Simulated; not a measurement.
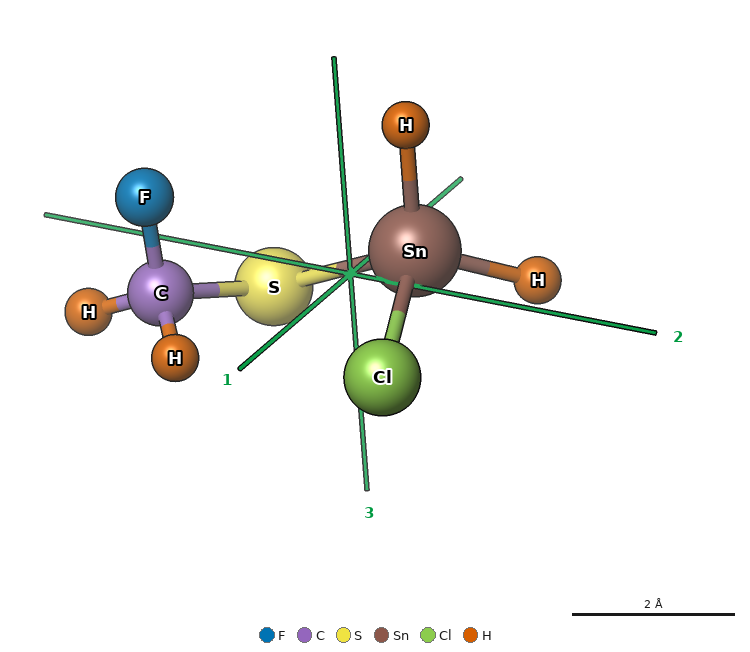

The three principal axes of inertia are drawn and numbered. Atoms fade into the background with distance from the viewer. The geometry was computed by an optimisation with PBE-D4/def2-SVP. No frequency run is at hand to confirm it as a minimum. Masses are those of the most abundant isotopes; constants are for the rigid equilibrium geometry.

Question: Which line is the a axis (least moment of inertia), which b and which c?

Answer: a is line 2, b is line 1, c is line 3; the moments are 243, 429, 551 u Å².

Question: Classify the rotor and give the rotational constants (MHz).

Answer: An asymmetric top (C1): A = 2080, B = 1178, C = 917 MHz. Ray's parameter κ is −0.55, nearer the prolate limit.

Run time: the calculation behind this (9 atoms in its input) took 23 s of wall time on 4 threads of Arm Neoverse N1. The host was shared, and the program was a development build.
